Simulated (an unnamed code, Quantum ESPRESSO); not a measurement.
# 1T-PdS2, 1 layer: the energy at a withheld member of a series

Method. Quantum ESPRESSO 7.5, PBE, GBRV ultrasoft. Cell and atoms are first relaxed; each strained cell is then held and the atoms relax in it. A periodic run with 15 Å of vacuum in the starting cell gives the vacuum levels, and bands follow along a path. The series steps biaxial strain. Energies count from the lowest.

```
biaxial strain  energy (eV)
          -4 %       0.0992
          -3 %       0.0557
          -2 %       0.0248
          -1 %       0.0064
           0 %       0.0000
           1 %       0.0053
           3 %       0.0492
           4 %       0.0868
```

**Question.** What is the energy at 2 %?

**Fit.** The rows at 1 % and 3 % give a slope of (0.0492 − (0.0053))/(3 − (1)) = 0.02195, so a straight line gives 0.0272 eV. A parabola through these and the row at 0 % gives 0.0217 eV.

What the calculation gave: 0.0218 eV. The line misses by +0.0054 and the parabola by −0.0001 eV. The parabola does better.

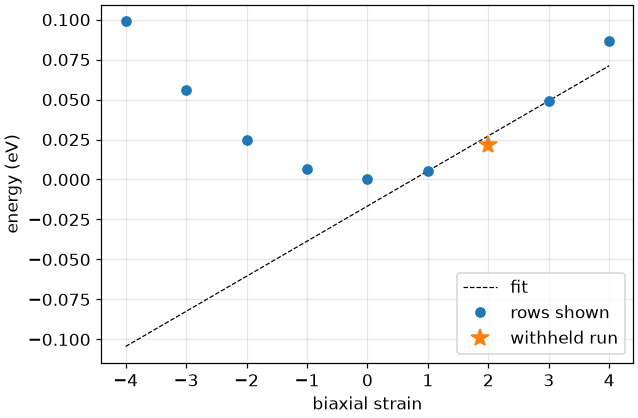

The rows shown, the fit and the withheld run.

Caveats: Semilocal gaps are too small; the 1×1 cell can't ripple over many cells under compression as a free sheet would. No spin-orbit coupling.

Measured cost of this study's runs, whether or not they are used above (PBE, PdS2, 3 atoms), all on 4 MPI ranks of Arm Neoverse V1, shared host:

| program | run | k-mesh | cutoff | runs | wall time |
| --- | --- | --- | --- | --- | --- |
| Quantum ESPRESSO's pw.x | relaxation of atoms | 12×12×1 | 50 Ry | 9 | 24 s to 1.7 min each |
| Quantum ESPRESSO's pw.x | SCF | 12×12×1 | 40 Ry | 9 | 14 to 20 s each |
| Quantum ESPRESSO's pp.x | post-processing | – | – | 9 | 0.96 to 1 s each |
| Quantum ESPRESSO's pw.x | bands at fixed density | – | 40 Ry | 9 | 15 to 22 s each |

Each time is that of one step. Some steps read the files of earlier runs, which need not all be listed here.

[Logs are printed without paths, hosts, clocks, repeated set-up lines and the standing remarks that a program may print on its own settings, such as how far it seeks lower states.]
